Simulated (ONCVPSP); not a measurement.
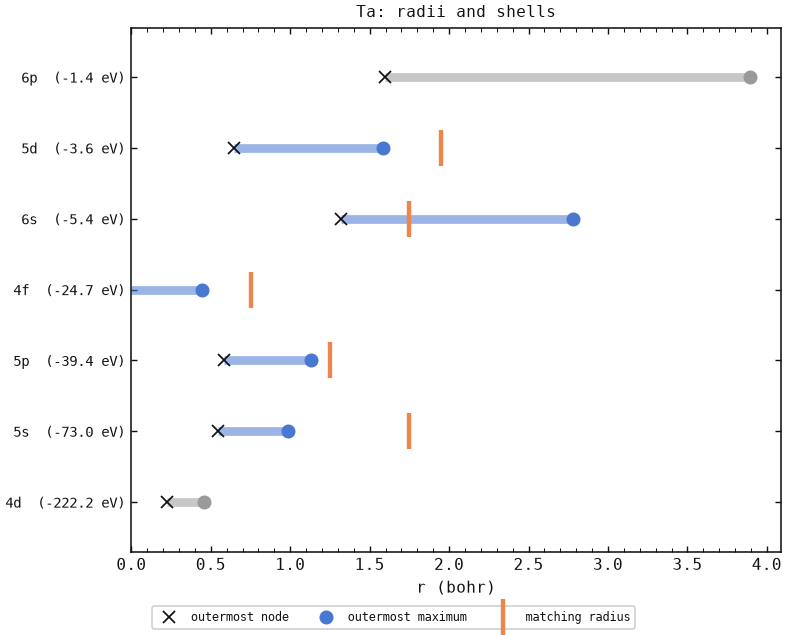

**Figure 1.** Outer shells of the all-electron reference atom: each bar runs from the outermost node (or the nucleus) to the outermost maximum of u(r); the tick is the radius chosen for the pseudo-wave. Shells without a tick have no pseudo-wave of their own. Levels, nodes and maxima are from ld1.x, scalar-relativistic.

- Radii against the shells: 5s: 1.75 bohr, outside the maximum; 5p: 1.25 bohr, outside the maximum; 4f: 0.75 bohr, outside the maximum; 6s: 1.75 bohr, between node and maximum; 5d: 1.95 bohr, outside the maximum.

# Pseudopotential generation: Ta (part 1 of 2)

System: tantalum (Ta, Z = 73), core [Kr] 4d10, reference valence 4f14 5s2 5p6 5d3 6s2, valence charge 27.
Method: ONCV potential, PBE, fully relativistic, made with ONCVPSP 4.0.1.

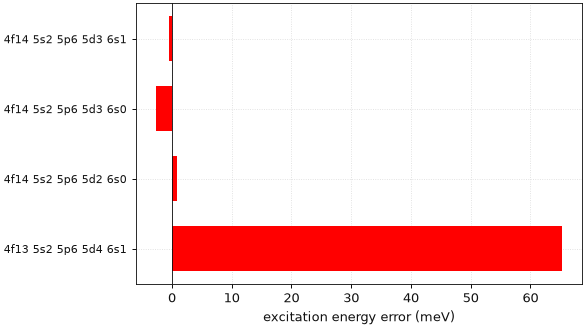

**Figure 2.** Errors, all-electron minus pseudo, of the energies of valence configurations relative to the unpolarised reference 4f14 5s2 5p6 5d3 6s2.

- Worst configuration: 4f13 5s2 5p6 5d4 6s1 (charge +1): the error is +65 meV on an all-electron energy of +33.38 eV relative to the reference, or 0.2 %.
- Configurations within 10 meV and within 50 meV: 3 and 3 of 4.
- Errors in meV: 4f14 5s2 5p6 5d3 6s1: -0.5; 4f14 5s2 5p6 5d3 6s0: -2.7; 4f14 5s2 5p6 5d2 6s0: +0.8; 4f13 5s2 5p6 5d4 6s1: +65. The potential isn't sound: its ghost test gives GHOST(-) flagged for s at -1724.0 eV, s at -63.4 eV, p3/2 at -826.6 eV, d5/2 at -108.8 eV, p1/2 at -754.3 eV; no localised positive-energy state flagged (the first five of each kind).

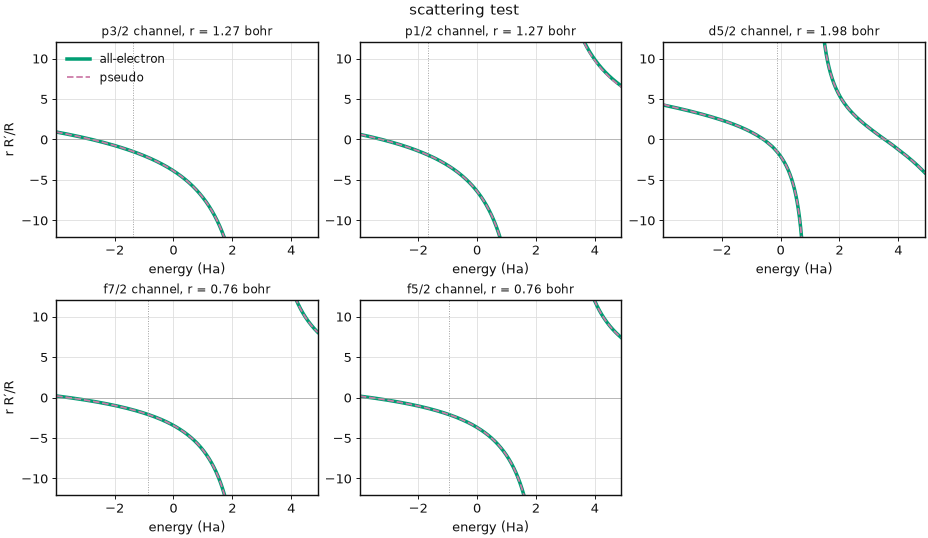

**Figure 3.** Logarithmic derivatives r R′/R at the test radius against energy, all-electron atom (solid) and pseudo-atom (dashed). Here R(r) is the radial function. The dotted line marks the reference energy of the channel. Not drawn: s: not judged, the stored energies step over a narrow level; d3/2: not judged, the stored energies step over a narrow level.

- Zeros of the logarithmic derivative: p3/2: all-electron -2.8 Ha, pseudo -2.8 Ha; p1/2: all-electron -3.2 Ha, pseudo -3.2 Ha; d5/2: all-electron -0.6 and 3.5 Ha, pseudo -0.6 and 3.5 Ha; f7/2: all-electron -3.6 Ha, pseudo -3.6 Ha; f5/2: all-electron -3.6 Ha, pseudo -3.6 Ha.
- Poles, where the radial function vanishes at the test radius: p3/2: all-electron at 3.2 Ha, pseudo at 3.2 Ha; p1/2: all-electron at 2.0 Ha, pseudo at 2.0 Ha; d5/2: all-electron at 1.1 Ha, pseudo at 1.1 Ha; f7/2: all-electron at 2.8 Ha, pseudo at 2.8 Ha; f5/2: all-electron at 2.7 Ha, pseudo at 2.7 Ha.

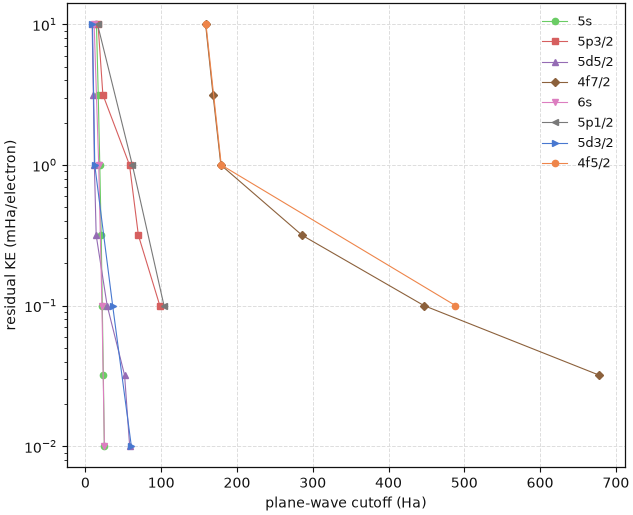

**Figure 4.** Residual kinetic energy of the pseudo-waves (the first of each channel, and further valence shells) beyond the plane-wave cutoff, as the generator prints it.

- Cutoffs for 1 mHa per electron: 4f5/2: 179 Ha; 4f7/2: 179 Ha; 5p1/2: 62 Ha; 5p3/2: 58 Ha; 5s: 19 Ha; 6s: 18 Ha; 5d3/2: 12 Ha; 5d5/2: 12 Ha.
- Cutoffs for the occupied states: 179 Ha for 1 mHa and 488 Ha for 0.1 mHa per electron. The first is set by 4f5/2.

These pictures come from the run below.

## The input
```
# ATOM AND REFERENCE CONFIGURATION
# atsym  z   nc   nv     iexc    psfile
  Ta 73.00    9    5        4      upf
#
#   n    l    f
    1    0    2.00
    2    0    2.00
    2    1    6.00
    3    0    2.00
    3    1    6.00
    3    2   10.00
    4    0    2.00
    4    1    6.00
    4    2   10.00
    4    3   14.00
    5    0    2.00
    5    1    6.00
    5    2    3.00
    6    0    2.00
#
# PSEUDOPOTENTIAL AND OPTIMIZATION
# lmax
    3
#
#   l,   rc,      ep,       ncon, nbas, qcut
    0    1.75    0.00    4    7    7.40
    1    1.25    0.00    3    6    6.20
    2    1.95    0.00    4    8    5.00
    3    0.75    0.00    3    7   19.10
#
# LOCAL POTENTIAL
# lloc, lpopt,  rc(5),   dvloc0
    4    5    0.45   -1.00
#
# VANDERBILT-KLEINMAN-BYLANDER PROJECTORs
# l, nproj, debl
    0    2    1.20
    1    2    0.40
    2    2    3.80
    3    2    1.10
#
# MODEL CORE CHARGE
# icmod, fcfact, rcfact
    1    0.50    0.00
#
# LOG DERIVATIVE ANALYSIS
# epsh1, epsh2, depsh
   -4.00    5.00    0.02
#
# OUTPUT GRID
# rlmax, drl
    6.00    0.01
#
# TEST CONFIGURATIONS
# ncnf
    4
# nvcnf
#   n    l    f
    5
    4    3   14.00
    5    0    2.00
    5    1    6.00
    5    2    3.00
    6    0    1.00
#
    5
    4    3   14.00
    5    0    2.00
    5    1    6.00
    5    2    3.00
    6    0    0.00
#
    5
    4    3   14.00
    5    0    2.00
    5    1    6.00
    5    2    2.00
    6    0    0.00
#
    5
    4    3   13.00
    5    0    2.00
    5    1    6.00
    5    2    4.00
    6    0    1.00
#
```

Run as:
```bash
oncvpspr.x < Ta.dat > Ta.out
```

## The program's output (extracts)
```
ONCVPSP  (Optimized Norm-Conservinng Vanderbilt PSeudopotential)
relativistic version 4.0.1

#   n    l    f        energy (Ha)
    1    0    2.00    -2.4724758D+03
    2    0    2.00    -4.2450630D+02
    2    1    6.00    -3.5896746D+02    -4.0565083D+02
    3    0    2.00    -9.7240755D+01
    3    1    6.00    -7.8821428D+01    -8.8871737D+01
    3    2   10.00    -6.2523633D+01    -6.4712374D+01
    4    0    2.00    -1.9825098D+01
    4    1    6.00    -1.4062643D+01    -1.6376519D+01
    4    2   10.00    -7.9769103D+00    -8.4019110D+00
    4    3   14.00    -8.7301315D-01    -9.4583964D-01
    5    0    2.00    -2.6766226D+00
    5    1    6.00    -1.3574616D+00    -1.6789822D+00
    5    2    3.00    -1.2375282D-01    -1.4521958D-01
    6    0    2.00    -2.0013872D-01

Reference configufation results
  iterations    29
  all-electron total energy (Ha)   -1.56258956D+04

Begin loop to  construct optimized pseudo wave functions
and semi-local pseudopoentials for all angular momenta

Calculating optimized projector #   1

 for l=   0

    Fraction of norm inside rc  0.947304
    Optimizing pswf for qcut=   7.39 a_B^-1,  ecut=  27.33 Ha
    Residual kinetic energy error=  1.35D-06 Ha

    Energy error per electron        Cutoff
         Ha          eV             Ha
         0.01000     0.27211       14.61
         0.00100     0.02721       18.99
         0.00010     0.00272       22.29
         0.00001     0.00027       24.98

Calculating optimized projector #   2

 for l=   0

    Fraction of norm inside rc  0.058855
    Optimizing pswf for qcut=   7.39 a_B^-1,  ecut=  27.33 Ha
    Residual kinetic energy error=  1.98D-06 Ha

    Energy error per electron        Cutoff
         Ha          eV             Ha
         0.01000     0.27211       11.52
         0.00100     0.02721       17.57
         0.00010     0.00272       21.82
         0.00001     0.00027       25.08

WARNING wellstate: negative energy specified for n= 6 l=  1
WARNING scattering state with energy  0.25000000
WARNING will be used for the first projector

   Wellstate for l =  1  n =  6 kap= -2
     eigenvalue =   0.2500
     asymptotic potential =   0.7500
     half-point radius =  3.9532

Calculating optimized projector #   1

 for l=   1

    Fraction of norm inside rc  0.480071
    Optimizing pswf for qcut=   6.20 a_B^-1,  ecut=  19.22 Ha
    Residual kinetic energy error=  5.30D-03 Ha

    Energy error per electron        Cutoff
         Ha          eV             Ha
         0.01000     0.27211       16.68
         0.00100     0.02721       58.20
         0.00010     0.00272       98.20

Calculating optimized projector #   2

 for l=   1

    Fraction of norm inside rc  0.068820
    Optimizing pswf for qcut=   6.20 a_B^-1,  ecut=  19.22 Ha
    Residual kinetic energy error=  1.53D-03 Ha

    Energy error per electron        Cutoff
         Ha          eV             Ha
         0.01000     0.27211        7.67
         0.00100     0.02721       20.72
         0.00010     0.00272       65.03
         0.00001     0.00027      140.20

   Wellstate for l =  1  n =  6 kap=  1
     eigenvalue =  -1.2790

Calculating optimized projector #   1

 for l=   1

    Fraction of norm inside rc  0.579752
    Optimizing pswf for qcut=   6.20 a_B^-1,  ecut=  19.22 Ha
    Residual kinetic energy error=  5.53D-03 Ha

    Energy error per electron        Cutoff
         Ha          eV             Ha
         0.01000     0.27211       16.01
         0.00100     0.02721       61.95
         0.00010     0.00272      103.71

Calculating optimized projector #   2

 for l=   1

    Fraction of norm inside rc  0.066564
    Optimizing pswf for qcut=   6.20 a_B^-1,  ecut=  19.22 Ha
    Residual kinetic energy error=  1.55D-03 Ha

    Energy error per electron        Cutoff
         Ha          eV             Ha
         0.01000     0.27211        7.98
         0.00100     0.02721       20.95
         0.00010     0.00272       60.90
         0.00001     0.00027      129.03

   Wellstate for l =  2  n =  7 kap= -3
     eigenvalue =   3.6762
     asymptotic potential =   4.1762
     half-point radius =  3.0866

Calculating optimized projector #   1

 for l=   2

    Fraction of norm inside rc  0.454315
    Optimizing pswf for qcut=   5.01 a_B^-1,  ecut=  12.55 Ha
    Residual kinetic energy error=  5.64D-04 Ha

    Energy error per electron        Cutoff
         Ha          eV             Ha
         0.01000     0.27211        8.89
         0.00100     0.02721       11.85
         0.00010     0.00272       28.73
         0.00001     0.00027       58.43

Calculating optimized projector #   2

 for l=   2

    Fraction of norm inside rc  0.179472
    Optimizing pswf for qcut=   5.01 a_B^-1,  ecut=  12.55 Ha
    Residual kinetic energy error=  5.87D-03 Ha

    Energy error per electron        Cutoff
         Ha          eV             Ha
         0.01000     0.27211       11.87
         0.00100     0.02721       17.37
         0.00010     0.00272       41.82
         0.00001     0.00027       72.65

   Wellstate for l =  2  n =  7 kap=  2
     eigenvalue =   3.6548

Calculating optimized projector #   1

 for l=   2

    Fraction of norm inside rc  0.493829
    Optimizing pswf for qcut=   5.01 a_B^-1,  ecut=  12.55 Ha
    Residual kinetic energy error=  8.51D-04 Ha

    Energy error per electron        Cutoff
         Ha          eV             Ha
         0.01000     0.27211        9.34
         0.00100     0.02721       12.35
         0.00010     0.00272       35.97
         0.00001     0.00027       60.63

Calculating optimized projector #   2

 for l=   2

    Fraction of norm inside rc  0.187056
    Optimizing pswf for qcut=   5.01 a_B^-1,  ecut=  12.55 Ha
    Residual kinetic energy error=  8.40D-03 Ha

    Energy error per electron        Cutoff
         Ha          eV             Ha
         0.01000     0.27211       12.32
         0.00100     0.02721       22.52
         0.00010     0.00272       49.00
         0.00001     0.00027       75.45

   Wellstate for l =  3  n =  5 kap= -4
     eigenvalue =   0.2270
     asymptotic potential =   0.7270
     half-point radius = 12.1626

Calculating optimized projector #   1

 for l=   3

    Fraction of norm inside rc  0.709368
    Optimizing pswf for qcut=  19.13 a_B^-1,  ecut= 182.93 Ha
    Residual kinetic energy error=  6.89D-04 Ha

    Energy error per electron        Cutoff
         Ha          eV             Ha
         0.01000     0.27211      158.62
         0.00100     0.02721      178.77
         0.00010     0.00272      446.79

Calculating optimized projector #   2

 for l=   3

    Fraction of norm inside rc  0.000568
    Optimizing pswf for qcut=  19.13 a_B^-1,  ecut= 182.93 Ha
    Residual kinetic energy error=  7.97D-07 Ha

    Energy error per electron        Cutoff
         Ha          eV             Ha
         0.01000     0.27211       49.08
         0.00100     0.02721      102.73
         0.00010     0.00272      137.18
         0.00001     0.00027      161.57

   Wellstate for l =  3  n =  5 kap=  3
     eigenvalue =   0.1542

Calculating optimized projector #   1

 for l=   3

    Fraction of norm inside rc  0.720608
    Optimizing pswf for qcut=  19.13 a_B^-1,  ecut= 182.93 Ha
    Residual kinetic energy error=  7.27D-04 Ha

    Energy error per electron        Cutoff
         Ha          eV             Ha
         0.01000     0.27211      159.10
         0.00100     0.02721      179.27
         0.00010     0.00272      488.38

Calculating optimized projector #   2

 for l=   3

    Fraction of norm inside rc  0.000511
    Optimizing pswf for qcut=  19.13 a_B^-1,  ecut= 182.93 Ha
    Residual kinetic energy error=  7.74D-07 Ha

    Energy error per electron        Cutoff
         Ha          eV             Ha
         0.01000     0.27211       46.85
         0.00100     0.02721      101.79
         0.00010     0.00272      136.68
         0.00001     0.00027      161.26

Construct Vanderbilt / Kleinmman-Bylander projectors

B matrix Hermiticity error, ll=  0  kap= -1
   1   2    3.0438D-04

  Orthonormal projector coefficients  4.0334E+01  3.6020E+00

B matrix Hermiticity error, ll=  1  kap= -2
   1   2    2.0684D-04

  Orthonormal projector coefficients  3.0529E+01  2.4990E+00

B matrix Hermiticity error, ll=  1  kap=  1
   1   2    2.6764D-04

  Orthonormal projector coefficients  3.3547E+01  2.8850E+00

B matrix Hermiticity error, ll=  2  kap= -3
   1   2   -3.2257D-04

  Orthonormal projector coefficients  1.9489E+01  1.8228E+00

B matrix Hermiticity error, ll=  2  kap=  2
   1   2   -3.4056D-04

  Orthonormal projector coefficients  2.3964E+01  2.6332E+00

B matrix Hermiticity error, ll=  3  kap= -4
   1   2    3.4718D-05

  Orthonormal projector coefficients -2.1824E+01 -1.7581E+01

B matrix Hermiticity error, ll=  3  kap=  3
   1   2    3.5832D-05

  Orthonormal projector coefficients -2.1746E+01 -1.7494E+01

 Orthonormal scalar projector coefficients, l =  1
  3.1454E+01  2.6202E+00  7.4703E-02  1.4045E-02

 Orthonormal spin-orbit projector coefficients, l =  1
 -3.5890E+00  1.1588E+00  3.7983E-01 -2.1895E-01

 Orthonormal scalar projector coefficients, l =  2
  2.1216E+01  2.1976E+00  1.2835E-02  1.2714E-04

 Orthonormal spin-orbit projector coefficients, l =  2
 -2.2260E+00  8.4808E-02  3.2464E-02 -5.5174E-03

 Orthonormal scalar projector coefficients, l =  3
 -2.1787E+01 -1.7546E+01 -1.4116E-03 -6.8664E-04

 Orthonormal spin-orbit projector coefficients, l =  3
 -1.4023E-01  1.0945E-01 -6.0584E-02  4.4272E-02

Model core correction analysis
  based on d2Exc/dn_idn_j

d2excae - all-electron derivatives

   -2.086843D-02   -9.372599D-03   -6.625781D-03   -1.960870D-03
   -6.419246D-04
   -9.370433D-03   -2.153911D-02   -1.846978D-02   -6.759976D-03
   -9.306831D-04
   -6.631356D-03   -1.852844D-02   -1.805812D-02   -8.321032D-03
   -7.692315D-04
   -2.005492D-03   -7.053238D-03   -8.782489D-03   -5.967941D-03
   -5.371295D-04
   -6.834215D-04   -1.179704D-03   -1.261200D-03   -1.037890D-03
   -2.463592D-04

d2excps - pseudofunction derivatives with no core correction

   -4.547792D-02   -1.780701D-02   -1.040470D-02   -2.508252D-03
   -1.292557D-03
   -1.780368D-02   -2.680456D-02   -2.406980D-02   -9.125797D-03
   -1.126862D-03
   -1.041340D-02   -2.416155D-02   -2.485249D-02   -1.163104D-02
   -9.122734D-04
   -2.577993D-03   -9.584800D-03   -1.235303D-02   -8.397645D-03
   -6.435501D-04
   -1.357429D-03   -1.516603D-03   -1.681875D-03   -1.426771D-03
   -3.093761D-04

rms 2nd derivative error    6.187361E-03

Polynomial model core charge

d2excps - pseudofunction derivatives with core correction

   -2.760400D-02   -1.323965D-02   -8.630779D-03   -2.319556D-03
   -8.811409D-04
   -1.323627D-02   -2.397719D-02   -2.251125D-02   -8.891814D-03
   -8.989912D-04
   -8.639436D-03   -2.260281D-02   -2.392038D-02   -1.148228D-02
   -7.941880D-04
   -2.389170D-03   -9.349984D-03   -1.220297D-02   -8.368422D-03
   -6.261836D-04
   -9.458850D-04   -1.288029D-03   -1.562427D-03   -1.408019D-03
   -2.888209D-04

rms 2nd derivative error    2.789204E-03

Pseudoatom total energy -335.120566

Diagnostic tests using Vanderbilt-Kleinman-Bylander pseudopotentials
  relativistic with J = L +/- 1/2 projectors

   l  kap   rcore       rmatch      e in        delta e    norm test   slope test

   0  -1   1.7564792   1.8098097  -2.6766226  -0.0000294   0.9998945   0.9998767
   0  -1   1.7564792   1.8098097  -0.2001387   0.0000040   1.0000376   1.0000271

   1  -2   1.2564815   1.2946310  -1.3574616   0.0000978   1.0001442   1.0005079
   1   1   1.2564815   1.2946310  -1.6789822   0.0001624   1.0001786   1.0003618
   1  -2   1.2564815   1.2946310   0.2500000   0.0002879   1.0004028   1.0004028
   1   1   1.2564815   1.2946310   0.1952800   0.0001967   1.0004662   1.0004662

   2  -3   1.9561703   2.0155638  -0.1237528  -0.0000004   1.0000462   1.0000834
   2   2   1.9561703   2.0155638  -0.1452196   0.0000122   1.0000769   1.0001063
   2  -3   1.9561703   2.0155638   3.6762472   0.0001006   1.0002317   1.0002317
   2   2   1.9561703   2.0155638   3.6518500   0.0001097   1.0002329   1.0002329

   3  -4   0.7511553   0.7739620  -0.8730131  -0.0007178   1.0004456   1.0002685
   3   3   0.7511553   0.7739620  -0.9458396  -0.0002764   1.0005315   0.9999142
   3  -4   0.7511553   0.7739620   0.2269869  -0.0004651   1.0007740   1.0007740
   3   3   0.7511553   0.7739620   0.2269204  -0.0004111   1.0008009   1.0008009

Diagnostic tests using Vanderbilt-Kleinman-Bylander pseudopotentials
  relativistic with scalar and spin-orbit non-local projectors

   l  kap   rcore       rmatch      e in        delta e    norm test   slope test

   0  -1   1.7564792   1.8098097  -2.6766226  -0.0000294   0.9998945   0.9998767
   0  -1   1.7564792   1.8098097  -0.2001387   0.0000040   1.0000376   1.0000271

   1  -2   1.2564815   1.2946310  -1.3574616   0.0000393   1.0001485   1.0003816
   1   1   1.2564815   1.2946310  -1.6789822   0.0000611   1.0001934   1.0002636
   1  -2   1.2564815   1.2946310   0.2500000   0.0001000   1.0004335   1.0004335
   1   1   1.2564815   1.2946310   0.1952800  -0.0000972   1.0005110   1.0005110
```

(Continued in part 2.) Outcome of the run: generated, with a ghost state.

Time and hardware: the ONCVPSP run behind this needed 8.5 s of wall time on one thread (processor not recorded).
